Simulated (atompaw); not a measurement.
**A PAW (atompaw) potential for copper, from input to tests**

Aim: build the potential from the settings below, then test how well it stands in for the atom: scattering, ghost states and the plane-wave cutoff that it needs.

Program: atompaw 4.2.0.5. Reference atom: PBE, scalar-relativistic, spherical and spin-unpolarised. All values are calculated.

**1. Settings**

The settings as typed:

```json
{
 "element": "copper (Cu, Z = 29)",
 "type": "PAW",
 "frozen core": "[Ar]",
 "valence charge": "11",
 "reference configuration": "3d10 4s0.75 4p0.25",
 "partial waves": "4s (bound): rc 1.70 bohr; 4s channel at 0.6 Ry: rc 1.70 bohr; 4p (bound): rc 3.00 bohr; 4p channel at 3.85 Ry: rc 3.00 bohr; 3d (bound): rc 1.20 bohr; 3d channel at 0.95 Ry: rc 1.20 bohr",
 "local potential": "troulliermartins scheme with l = 3 at 0 Ry, radius 2.45 bohr",
 "core correction": "smooth core density matched at 1.95 bohr",
 "augmentation charge": "gaussian compensation charge, radius 2.85 bohr; PAW radius 3.00 bohr; waves and projectors: custom polynom2 7 10 vanderbiltortho"
}
```

An earlier all-electron run gives the scale for the radii.

All-electron outer shells of the reference configuration (PBE, scalar-relativistic, ld1.x):

| shell | level (eV) | outermost node (bohr) | outermost maximum (bohr) |
| --- | --- | --- | --- |
| 3s | -115.30 | 0.29 | 0.61 |
| 3p | -72.75 | 0.26 | 0.62 |
| 3d | -5.64 | – | 0.60 |
| 4s | -5.04 | 0.89 | 2.24 |
| 4p | -1.02 | 0.97 | 3.56 |

**2. The generation run**

Input file Cu.input:

```
Cu 29
GGA-PBE scalarrelativistic loggrid 1500 logderivrange -2 5 176
4 4 3 0 0 0
4 0 0.75
4 1 0.25
0 0 0
c
c
c
v
c
c
v
v
2
3.00 2.85 2.45 1.95
y
0.6
n
y
3.85
n
y
0.95
n
custom polynom2 7 10 vanderbiltortho gaussian
3 0 troulliermartins
1.70
1.70
3.00
3.00
1.20
1.20
PWSCFOUT
UPFDX 0.0125d0 UPFXMIN -7.d0 UPFZMESH 29.d0
END
```

The run is started by

```
$ atompaw < Cu.input > Cu.log
```

The output, the file Cu (summary file):

```text
 Completed calculations for Cu (AE)

 Exchange-correlation type: GGA, Perdew-Burke-Ernzerhof

 Radial integration grid is logarithmic 
 r0 =   2.8831811E-04 h =   8.3612251E-03   n =      1500 rmax =   8.0000000E+01

 Scalar relativistic calculation

 AEatom converged in  38 iterations
   nz     =  29.00
   delta  =       3.433426549182E-16

 All Electron Orbital energies:         
  n  l      occupancy      energy
  1  0      2.0000000E+00 -6.5059312E+02
  2  0      2.0000000E+00 -7.8131649E+01
  3  0      2.0000000E+00 -8.4747140E+00
  4  0      7.5000000E-01 -3.7044557E-01
  2  1      6.0000000E+00 -6.7437988E+01
  3  1      6.0000000E+00 -5.3469560E+00
  4  1      2.5000000E-01 -7.5120973E-02
  3  2      1.0000000E+01 -4.1442292E-01

 Total energy
   Total                    :    -3309.62569630997086

 ---
 Completed calculations for Cu (SC)

 Exchange-correlation type: GGA, Perdew-Burke-Ernzerhof

 Radial integration grid is logarithmic 
 r0 =   2.8831811E-04 h =   8.3612251E-03   n =      1500 rmax =   8.0000000E+01

 Scalar relativistic calculation

 SCatom converged in   3 iterations
   nz     =  29.00
   delta  =       7.008045403133E-17

 Valence Electron Orbital energies:         
  n  l      occupancy      energy
   4  0      7.5000000E-01 -3.7044557E-01
   4  1      2.5000000E-01 -7.5120973E-02
   3  2      1.0000000E+01 -4.1442292E-01

 Total energy
   Total                    :    -3309.62569630998269
   Valence                  :     -212.87816419999780

 PAW parameters: 
       lmax =            2
         rc =    3.0172157082819684     
        irc =         1108
   rc_shape =    2.8695699880355710     
    rc_vloc =    2.4685818063193552     
    rc_core =    1.9532579194432786     
   Vloc: Norm-conserving Troullier-Martins with l= 3;e=   0.0000E+00
   Projector type: improved polynomial pseudization + Vanderbilt ortho.
   Gaussian compensation charge shape with gausstol =   1.0000E-04

 Number of basis functions     6
 No.   n  nodes  l      Energy         Cp coeff         Occ
  1    4    3    0   -0.3704456E+00  0.8161646E+04  0.7500000E+00
  2  999    4    0    0.6000000E+00  0.3875127E+02  0.0000000E+00
  3    4    2    1   -0.7512097E-01  0.2216120E+02  0.2500000E+00
  4  999    3    1    0.3850000E+01  0.5081381E+00  0.0000000E+00
  5    3    0    2   -0.4144229E+00  0.1435577E+02  0.1000000E+02
  6  999    1    2    0.9500000E+00  0.7463899E+02  0.0000000E+00

 Eigenvalues of overlap operator (in the basis of projectors):
    1        4.34390423E-02
    2        1.60748373E+00
    3        2.49426952E+01
    4        2.07053404E+02
    5        5.16555492E+03
    6        5.29440687E+04

 Orbital leakage outside PAW augmentation regions
   orb  is_core?  %out_of_sphere
   1 0    T           0.00
   2 0    T          -0.00
   3 0    T           0.00
   4 0    F          38.99
   2 1    T          -0.00
   3 1    T           0.00
   4 1    F          79.79
   3 2    F           1.99

 Summary of PAW energies
   Total valence energy     :   -212.87807047751747
   Smooth energy            :     25.55670314736312
   One center               :   -238.43477362488059
   Smooth kinetic           :     29.11859639110054
   Vloc energy              :     -1.80356598612489
   Smooth exch-corr         :     -5.24697653006965
   One-center xc            :   -129.78887999338903
```

Run time: 3.8 s. Hardware: 1 thread of AMD EPYC 9R45, shared host.

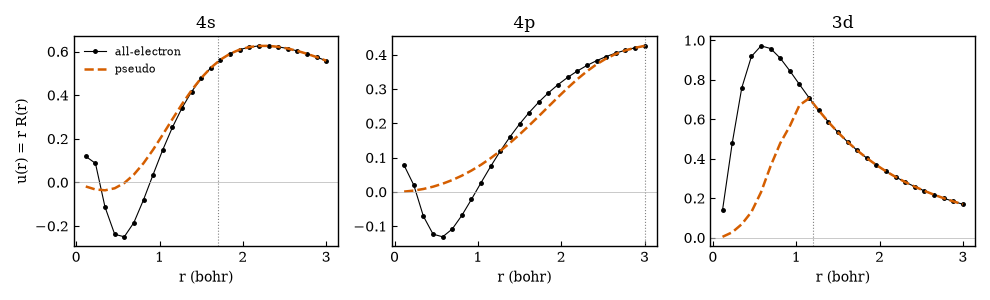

Bound waves of the atom and their pseudo partners (4s, 4p, 3d), with the matching radii dotted. The curves join 26 sampled radii, too few to resolve the innermost nodes.

**3. Scattering by logarithmic derivatives**

Taken from the files of the generation run. The phase is arctan(r·u′/u) with u = r·R, unwrapped, with energies in Ry. A pole is an energy at which the radial function vanishes at the test radius. The pseudo phase is shifted by a multiple of π to meet the all-electron one at the reference energy. Levels narrower than the energy grid can be missing from the poles. The last column is the largest difference on the grid between −1 and +1 Ry.

| channel | radius (bohr) | reference (Ry) | poles AE | poles PS | window around the reference with phases within 0.05 rad (Ry) | largest difference near zero (rad) |
| --- | --- | --- | --- | --- | --- | --- |
| s | 3.02 | -0.37 | 0.47 | 0.47 | below 2.7 | 0.000 |
| p | 3.02 | -0.08 | 1.32 | 1.30 | the whole range | 0.005 |
| d | 3.02 | -0.41 | -0.36, 2.91 | -0.36, 2.92 | below 4.6 | 0.000 |

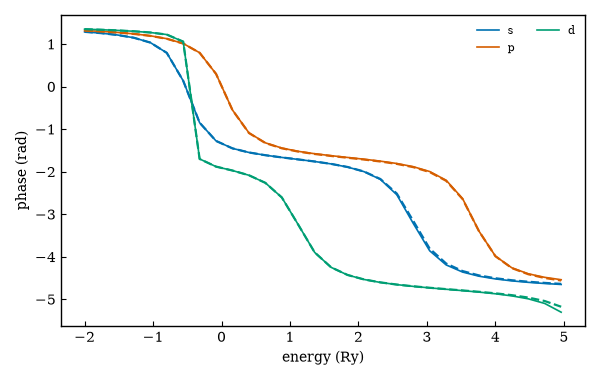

All-electron (solid) and pseudo (dashed) phases against energy.

**4. Plane-wave convergence, by spherical Bessel functions**

This step uses the generator's waves and projectors in a separate script. Basis: spherical Bessel functions vanishing at 20 bohr, q² up to the cutoff; potential fixed at the reference.

Even at 400 Ry an occupied level stays 6 mRy from its reference, so no cutoffs are read. Ghost test: ghost state, bound below the all-electron valence or empty levels of the same l: s at -367.8 eV.

**5. Summary of results**

| quantity | value |
| --- | --- |
| cutoffs | not determined |
| bound ghosts | s at -367.79 eV |
| largest phase difference near zero energy, channels read | 0.005 rad |
| lowest eigenvalue of the overlap (Bessel basis) | 0.270 (s) |
| share of valence orbitals outside the PAW sphere | 4s 39 %, 4p 80 %, 3d 2 % |
| UPF file | written |

In words: It has a bound ghost (s), a state that the atom doesn't have, and that rules the file out. Even at 400 Ry an occupied level stays 6 mRy from its reference, so no cutoffs are read. Near zero energy the phases of the channels with partial waves agree within 0.005 rad. All of this concerns the isolated atom, not yet a solid.
